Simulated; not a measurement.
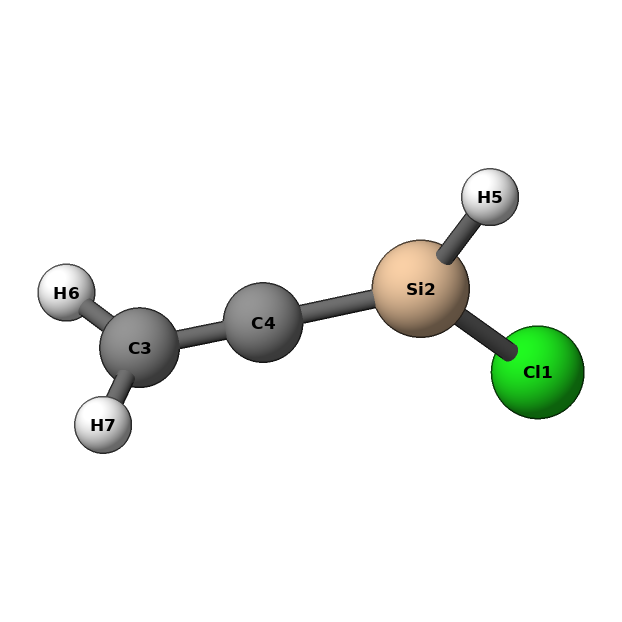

The questions are on Mulliken charges. Computed geometry: PBE0-D4/def2-TZVP optimisation. No frequency run is at hand to confirm it as a minimum. Level of theory: RKS PBE0-D4/def2-TZVP.

Give the Mulliken charges atom by atom.

| atom | value (e) |
| --- | --- |
| Cl1 | −0.19 |
| Si2 | 0.31 |
| C3 | −0.23 |
| C4 | −0.21 |
| H5 | 0.03 |
| H6 | 0.15 |
| H7 | 0.15 |

Mulliken values depend strongly on the basis set and can even reverse the polarity of a bond.

Time and hardware: the PBE0-D4/def2-TZVP run behind this (7 atoms in its input) took 46 s of wall time on 2 threads of AMD EPYC 7B13. The host was shared, so the time is rough. The program was a development build.
